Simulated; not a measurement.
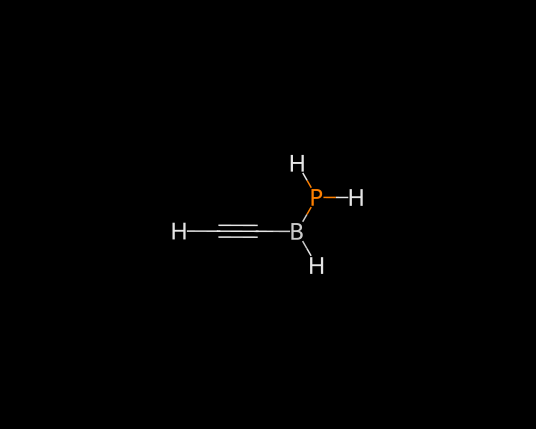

The picture comes from a calculation with the program.

Skeletal drawing of a molecule.

### Give its SMILES.

C#CBP

### Give the formula, hydrogens included.

C2H4BP.

### An optimisation with PBE0-D4/def2-TZVP gave a structure of which point group?

C1.

The PBE0-D4/def2-TZVP relaxation behind this (8 atoms in its input) took 21 s of wall time on 2 threads of Arm Neoverse V1. The host was shared, so the time is rough. The program was a development build.
